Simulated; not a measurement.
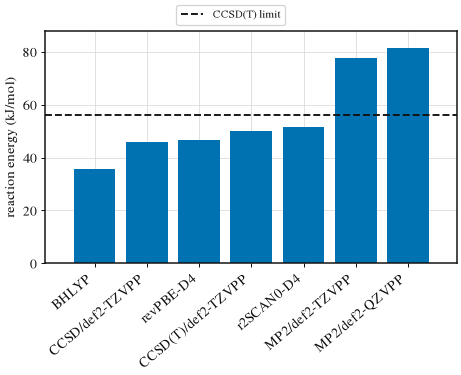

Electronic reaction energy of SiH₄O₂ (O[SiH2]O) + CF₃ (F[C](F)F) [doublet] → SiH₃O₂ ([O][SiH2]O) [doublet] + CHF₃ (FC(F)F) (SMILES in brackets) at several levels (functionals in def2-TZVPP unless a basis is named), isolated molecules at PBE0-D4 triple-zeta geometries, minima by their frequencies, no zero-point or thermal terms. The line is frozen-core CCSD(T) at the basis limit (MP2 extrapolated from triple and quadruple zeta, plus CCSD(T) less MP2 in a smaller set). No dispersion term is added to BHLYP. The distance of CCSD/def2-TZVPP, CCSD(T)/def2-TZVPP, MP2/def2-TZVPP and MP2/def2-QZVPP to the limit includes basis error. The limit lies 6.3 kJ/mol from CCSD(T)/def2-TZVPP, so the line itself is uncertain by a part of that.

### What range do the values span, the line included?

From 35.8 kJ/mol (BHLYP) to 81.5 kJ/mol (MP2/def2-QZVPP).

### What do zero-point energy and temperature add?

Zero-point change 0.3 kJ/mol; at 298.15 K and 1 bar the CCSD(T) limit plus thermal terms gives an enthalpy of reaction of 56.0 and a free energy of 55.1 kJ/mol (harmonic PBE0-D4 modes, ideal gas).
